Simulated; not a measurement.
# Simulated STM of Be(0001)-(2x1)-Na surface alloy, part 2 of 3

Wanted: filled- and empty-state images of Be(0001)-(2x1)-Na surface alloy.

Plane-wave DFT, PBE, built-in PAW (the session's first sound run).

So far, work function, upper face (eV): step 2 (relaxation) 2.89.

## Step 3: Images and spectra

This step: plane-wave DFT, PBE, built-in PAW; Tersoff-Hamann images.

In the Tersoff-Hamann model the current follows the density of the states between the Fermi level and the bias, at the tip's place. That density is a faint tail, so the mesh is dense, empty bands are added and converged tightly, and narrow windows give the spectrum.

Input file input.yaml:

```yaml
crystal:
  lattice:
    - [4.58, 0.0, 0.0]
    - [1.145, 1.9831981747, 0.0]
    - [0.0, 0.0, 23.802645]
  atoms:
    - { symbol: Be, position: [0.33333333, 0.66666667, 0.3571031707] }
    - { symbol: Be, position: [0.83333333, 0.66666667, 0.3571031707] }
    - { symbol: Be, position: [0.0, 0.0, 0.4324819784] }
    - { symbol: Be, position: [0.5, 0.0, 0.4324819784] }
    - { symbol: Be, position: [0.3380433198, 0.6619566802, 0.5129519668] }
    - { symbol: Be, position: [0.8382309968, 0.6617690032, 0.5064722607] }
    - { symbol: Be, position: [-0.1519471309, 0.1519471309, 0.5806389973] }
    - { symbol: Na, position: [0.3476422141, 0.1523577859, 0.6561823366] }
kpoints:
  mp_grid: { grid: [18, 30, 1] }
hamiltonian:
  xc: pbe
scf:
  occupations: { method: fermi_dirac, width: 0.05 }
  convergence: { dr2_threshold: 1.0e-09 }
  n_extra_bands: 18
efield:
  axis: 3
  dipole_correction: true
  ramp_position: 0.97
  ramp_width: 0.06
output:
  band_densities:
    - { e_range: [-0.05, 0] }
    - { e_range: [-0.4, 0] }
    - { e_range: [-1.2, 0] }
    - { e_range: [0, 0.05] }
    - { e_range: [0, 0.4] }
    - { e_range: [0, 1.2] }
    - { e_range: [-2.0, -1.8] }
    - { e_range: [-1.8, -1.6] }
    - { e_range: [-1.6, -1.4] }
    - { e_range: [-1.4, -1.2] }
    - { e_range: [-1.2, -1.0] }
    - { e_range: [-1.0, -0.8] }
    - { e_range: [-0.8, -0.6] }
    - { e_range: [-0.6, -0.4] }
    - { e_range: [-0.4, -0.2] }
    - { e_range: [-0.2, 0.0] }
    - { e_range: [0.0, 0.2] }
    - { e_range: [0.2, 0.4] }
    - { e_range: [0.4, 0.6] }
    - { e_range: [0.6, 0.8] }
    - { e_range: [0.8, 1.0] }
    - { e_range: [1.0, 1.2] }
    - { e_range: [1.2, 1.4] }
    - { e_range: [1.4, 1.6] }
    - { e_range: [1.6, 1.8] }
    - { e_range: [1.8, 2.0] }
  band_residual_tolerance: 0.0001
  dos: { projected: true, e_range: [-5, 4] }
  write_potential: true
  write_density: true
  volumetric_format: npy
```

Run with:

```
dft run input.yaml --threads 2 --pin off --max-ram 3072MiB --backend cpu --events-out ev --progress --plain --runs-dir out
```

Numbers of over 12 decimals in the logs are rounded to 6 here.

What it wrote:

```text
Warning: crystal.symmetry: narrowed to the stabiliser of the k-point mesh — unitary ops 2 → 1; excluded 1 operation that carries a point of the 18×30×1 mesh (shift [0, 0, 0]) off the mesh (the run samples exactly the mesh kpoints.mp_grid names, as under crystal.symmetry.detect: false, and its converged state has the mesh's symmetry, not the crystal's; ε∞, the Born charges and the force constants of a linear response (`dielectric:` by the response, `phonons.method: dfpt`) are averaged over those of the crystal's operations that the state keeps within a tolerance, where `mesh_tensors`, `unaveraged_element` or `gamma_mean_max_change_ev_ang2` stands beside them; [rest of the remark cut]
[...]
Crystal: 8 atoms, lattice volume = 216.201 Å³
Basis set: ecut = 420 eV, 4201 PW (Γ)
Bands: 30, of which v1, the nominal top of the filled ones, is band 12 counted from 1 (11 counted from 0)
Symmetry: 1 space group operations
k-points: 272 of 540 (time reversal used)
[...]
SCF iter   1: F=—  HF=-2132.876577 eV  |F-HF|=—  |Δ(HF+E_count)|=         —  Δρ=3.35e-3  dr2=6.86e-1  ethr=1.77e-3  p=0.136 e·Å  D=1.14e-1 V/Å  ΔV_dip=-2.70 eV  dr2_dipole=2.46e-1  V_vac-E_F(+/−)=2.49/5.19 eV  ⟨swp⟩=9.7  Hψ=61528  notcnv=0  defer=1823
[...]
SCF iter  11: F=-2132.849483 eV  HF=-2132.849483 eV  |F-HF|=1.54e-10  |Δ(HF+E_count)|=  1.81e-10  Δρ=9.12e-8  dr2=1.68e-10  ethr=4.35e-12  p=0.120 e·Å  D=1.01e-1 V/Å  ΔV_dip=-2.40 eV  dr2_dipole=8.03e-11  V_vac-E_F(+/−)=2.87/5.27 eV  ⟨swp⟩=18.6  Hψ=65032  notcnv=0
SCF 1 converged in 11 iterations: F = -2132.849483 eV  dr2 = 1.68e-10
[...]
SCF converged after 11 iterations
Free energy (F): -2132.849483 eV
[...]
Internal energy: -2132.832532 eV  (E = F + TS)
E sigma→0 (E₀):  -2132.841007 eV
Entropy (-TS):   -0.016951 eV (-2.119 meV/atom)
Fermi energy:    -0.078867 eV
Dipole field:    D = 0.100743 V/Å  (p = 0.120367 e·Å, saw-weighted, corrected)
Work function:   Φ+ = 2.8686 eV   Φ− = 5.2667 eV
[...]
--- Band table (eV; the first three rows and the last of 272) ---
  k-point 0: bands = [... 8 lower, -3.5132, -2.7370, -2.4008, -1.9507, -0.3168, 1.3102, 2.0444, 2.4137, ... 14 higher]
  k-point 1: bands = [... 8 lower, -3.4783, -2.7204, -2.3591, -1.8813, -0.2794, 1.2773, 2.0721, 2.4543, ... 14 higher]
  k-point 2: bands = [... 8 lower, -3.3724, -2.7121, -2.2354, -1.6754, -0.1677, 1.1868, 2.2022, 2.5754, ... 14 higher]
  k-point 271: bands = [... 8 lower, -1.3099, -0.3269, 0.8765, 1.7296, 2.8327, 2.9911, 3.5062, 4.2723, ... 14 higher]
--- Band densities, each state counted as filled ---
  window                                       electrons  max residual (eV)  cut levels
  e_range: [-0.05, 0]                           0.074074             1.3e-5           0
  e_range: [-0.4, 0]                            0.825926             1.3e-5           0
  e_range: [-1.2, 0]                            2.555556             1.3e-5           0
  e_range: [0, 0.05]                            0.103704             1.6e-5           0
  e_range: [0, 0.4]                             0.659259             4.8e-5           0
  e_range: [0, 1.2]                             2.274074             4.8e-5           0
  e_range: [-2, -1.8]                           0.470370             4.7e-6           0
  e_range: [-1.8, -1.6]                         0.503704             4.6e-6           0
  e_range: [-1.6, -1.4]                         0.662963             5.3e-6           0
  e_range: [-1.4, -1.2]                         0.492593             7.2e-6           0
  e_range: [-1.2, -1]                           0.400000             7.3e-6           0
  e_range: [-1, -0.8]                           0.507407             7.1e-6           0
  e_range: [-0.8, -0.6]                         0.370370             6.4e-6           0
  e_range: [-0.6, -0.4]                         0.451852             6.6e-6           0
  e_range: [-0.4, -0.2]                         0.381481             7.0e-6           0
  e_range: [-0.2, 0]                            0.444444             1.3e-5           0
  e_range: [0, 0.2]                             0.407407             4.8e-5           0
  e_range: [0.2, 0.4]                           0.251852             4.0e-5           0
  e_range: [0.4, 0.6]                           0.218519             3.8e-5           0
  e_range: [0.6, 0.8]                           0.459259             4.2e-5           0
  e_range: [0.8, 1]                             0.411111             4.0e-5           0
  e_range: [1, 1.2]                             0.525926             4.0e-5           0
  e_range: [1.2, 1.4]                           0.592593             4.7e-5           0
  e_range: [1.4, 1.6]                           0.288889             4.5e-5           0
  e_range: [1.6, 1.8]                           0.348148             4.9e-5           0
  e_range: [1.8, 2]                             0.251852             3.4e-5           0
```

Wall time 4 min (2 threads of Arm Neoverse N1, shared host); peak memory 2 GiB.

This step gave:

```yaml
energy_at_zero_smearing: -2132.8410 eV
work_function_upper_face: 2.869 eV
work_function_lower_face: 5.267 eV
dipole_along_the_normal: 0.1204 e·Å
decay_constant_at_minus_0p05_v: 0.7327 Å⁻¹
decay_constant_at_minus_0p4_v: 0.7390 Å⁻¹
decay_constant_at_minus_1p2_v: 0.7567 Å⁻¹
decay_constant_at_plus_0p05_v: 0.7369 Å⁻¹
decay_constant_at_plus_0p4_v: 0.7520 Å⁻¹
decay_constant_at_plus_1p2_v: 0.7601 Å⁻¹
step_between_the_vacuum_levels: -2.398 eV
```

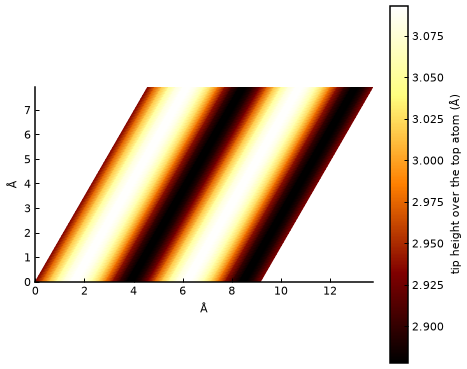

Tip height over the top atom over a1 and a2. Constant current at the density 4.304e-04 e/Å^3, sample bias +0.05 V. The cell is repeated, with its origin at the lower left corner.

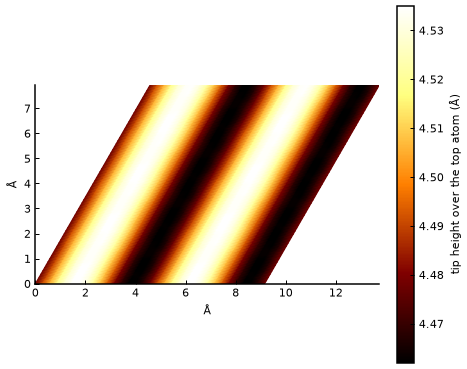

Tip height over the top atom over a1 and a2. Constant current at the density 2.534e-04 e/Å^3, sample bias +0.4 V. The cell is repeated, with its origin at the lower left corner.

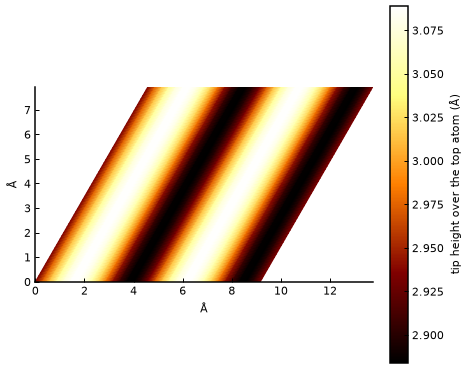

Tip height over the top atom over a1 and a2. Constant current at the density 1.387e-03 e/Å^3, sample bias -0.4 V. The cell is repeated, with its origin at the lower left corner.

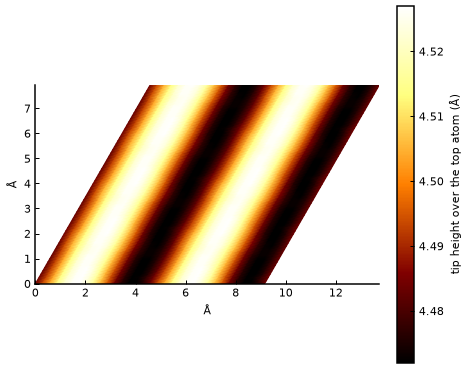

Tip height over the top atom over a1 and a2. Constant current at the density 1.588e-04 e/Å^3, sample bias -0.4 V. The cell is repeated, with its origin at the lower left corner.

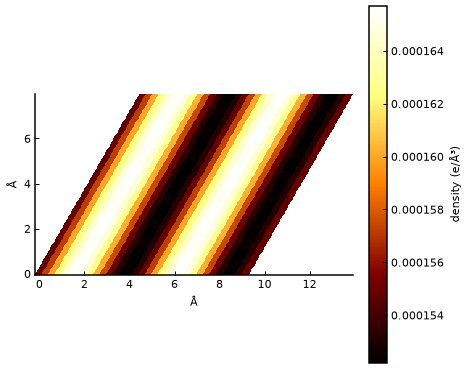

Density over a1 and a2. Constant height 4.5 Å over the top atom, sample bias -0.4 V. The cell is repeated, with its origin at the lower left corner.

Local density of states 4 A over the top atom against energy, zero at the Fermi level; values in e/(Å³ eV):

```
energy (eV)  mean over the cell  over Na (atom 8)  over Be (atom 7)
      -1.90              3.4e-5            3.4e-5            3.3e-5
      -1.70              3.0e-5            3.0e-5            3.0e-5
      -1.50              3.5e-5            3.5e-5            3.5e-5
      -1.30              2.8e-5            2.8e-5            2.8e-5
      -1.10              2.6e-5            2.6e-5            2.7e-5
      -0.90              2.7e-5            2.8e-5            2.6e-5
      -0.70              2.2e-5            2.3e-5            2.2e-5
      -0.50              1.6e-5            1.6e-5            1.6e-5
      -0.30              4.4e-4            4.5e-4            4.2e-4
      -0.10             0.00126           0.00130           0.00121
      -0.03             0.00134           0.00139           0.00129
       0.03             0.00213           0.00221           0.00205
       0.10             0.00165           0.00173           0.00157
       0.30             0.00109           0.00114           0.00104
       0.50              9.3e-4            1.0e-3            8.6e-4
       0.70             0.00153           0.00169           0.00137
       0.90             0.00109           0.00118            1.0e-3
       1.10              9.7e-4           0.00106            8.8e-4
       1.30              9.2e-4           0.00101            8.3e-4
       1.50              4.4e-4            4.8e-4            4.0e-4
       1.70              8.5e-4            8.6e-4            8.4e-4
       1.90             0.00102            7.8e-4           0.00126
```

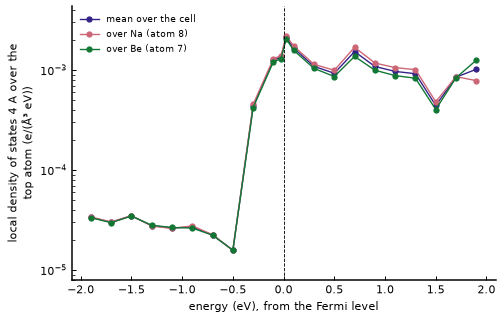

Local density of states 4 A over the top atom against energy.

States from -1.2 to 0 eV. Planar mean of the window's density against height over the top atom:

```
height over the top atom (Å)  planar mean of the window's density (e/Å³)
                        1.50                                     0.00739
                        1.75                                     0.00622
                        2.00                                     0.00502
                        2.25                                     0.00389
                        2.50                                     0.00292
                        2.75                                     0.00214
                        3.00                                     0.00153
                        3.25                                     0.00108
                        3.50                                      7.5e-4
                        3.75                                      5.2e-4
                        4.00                                      3.6e-4
                        4.25                                      2.4e-4
                        4.50                                      1.7e-4
                        4.75                                      1.1e-4
                        5.00                                      7.4e-5
                        5.25                                      5.0e-5
                        5.50                                      3.3e-5
                        5.75                                      2.2e-5
                        6.00                                      1.4e-5
                        6.25                                      9.2e-6
                        6.50                                      5.9e-6
                        6.75                                      3.8e-6
```

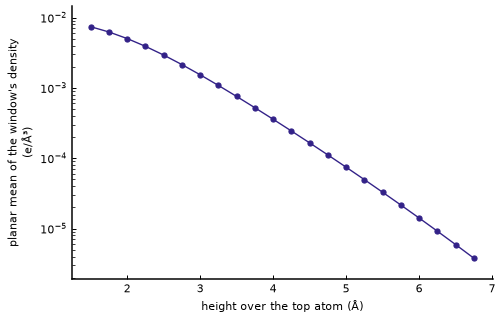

Planar mean of the window's density, plotted against height over the top atom.

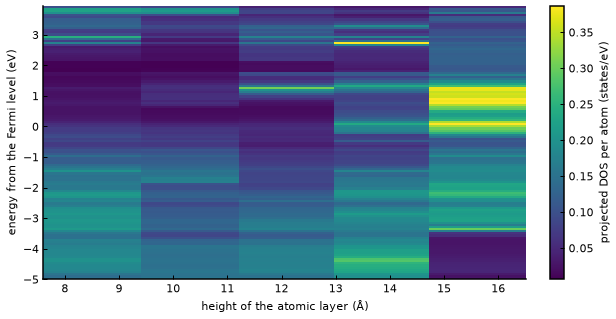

Projected DOS per atom over height of the atomic layer and energy from the Fermi level. Layers: Be2 Be2 Be2 Be Na from below.

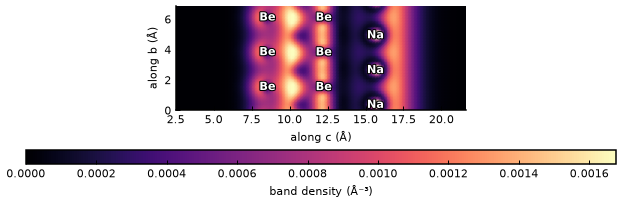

Band density in the cb plane at fractional x = 0.333, with atoms of Be and Na within 0.2 Å of it. The far vacuum is left out of the map.

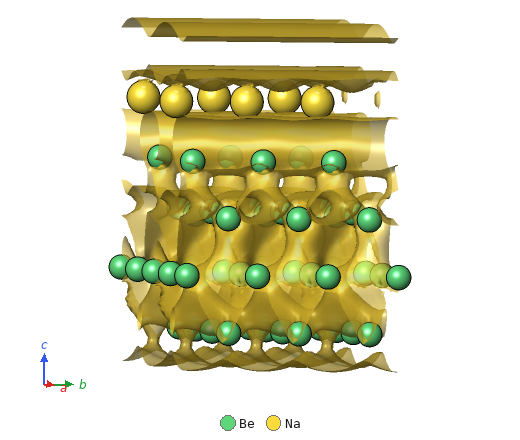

Surface of band density = 6.0e-4 Å⁻³, which holds about 70 % of the integral of its size. 2×3×1 cells are drawn.

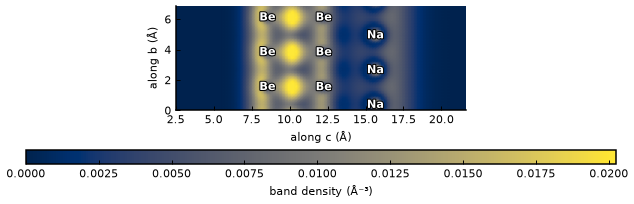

Band density in the cb plane at fractional x = 0.333, with atoms of Be and Na within 0.2 Å of it. The far vacuum is left out of the map.

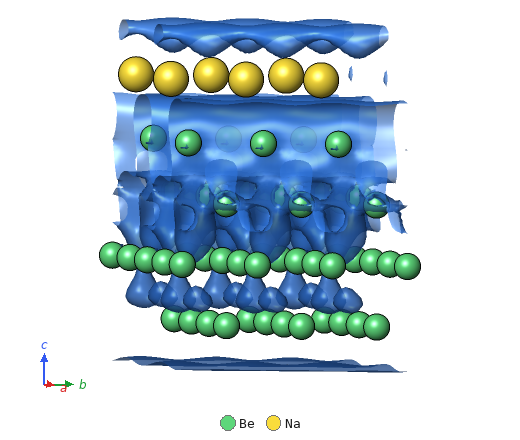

Surface of band density = 0.0067 Å⁻³, which holds about 70 % of the integral of its size. 2×3×1 cells are drawn.

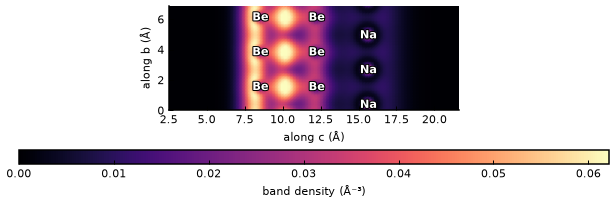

Band density in the cb plane at fractional x = 0.333, with atoms of Be and Na within 0.2 Å of it. The far vacuum is left out of the map.

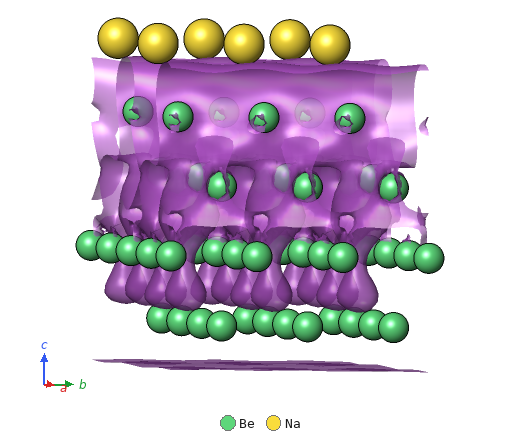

Surface of band density = 0.025 Å⁻³, which holds about 70 % of the integral of its size. 2×3×1 cells are drawn.

By hand: a state at energy E under a flat barrier decays with κ = 0.512 √(barrier in eV) Å⁻¹. For the window at +0.05 V the mean barrier is 2.87 − (+0.03) = 2.84 eV, so κ = 0.86 Å⁻¹ for states at the zone centre; the fit gives 0.74 Å⁻¹. It is smaller, as where the barrier has not reached its full height so near the surface.

Over the biases and setpoints the corrugation runs from 0.053 to 0.34 Å.

[end of part 2 of 3]

[Logs are printed without paths, hosts, clocks, repeated set-up lines and the standing remarks that a program may print on its own settings, such as how far it seeks lower states.]

[Hosts, paths, dates, database ids (printed as entryN), source tags and the programs' standing remarks are cut or masked in the printed files.]
